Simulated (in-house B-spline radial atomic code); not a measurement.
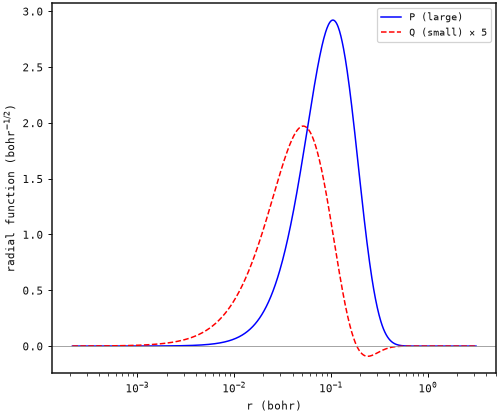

Pu⁶⁹⁺ (Z = 94, 25 electrons); electrons: [Ar] 3d6 7g1 (3d3/2: 1, 3d5/2: 5, 7g7/2: 1). Method: Dirac-Hartree-Fock, average of configuration, Fermi nucleus, basis-set limit; computed with an in-house B-spline radial code.

The plot shows the large and small radial components of one occupied spinor.

> Which spinor (n, l, j) is it?

It is 3d3/2. The spinor has κ = 2: the large component has l = 2 and 0 radial nodes, the small one has l = 1. The small component carries 1.0 % of the norm; ⟨r⟩ = 0.124 bohr and the eigenvalue is −8737 eV. The nodes of P give n − l − 1 and its extent picks the shell; Q has as many nodes as P for κ < 0 and one more for κ > 0.

Cost: the calculation behind this took 0.81 s on one thread (processor not recorded).
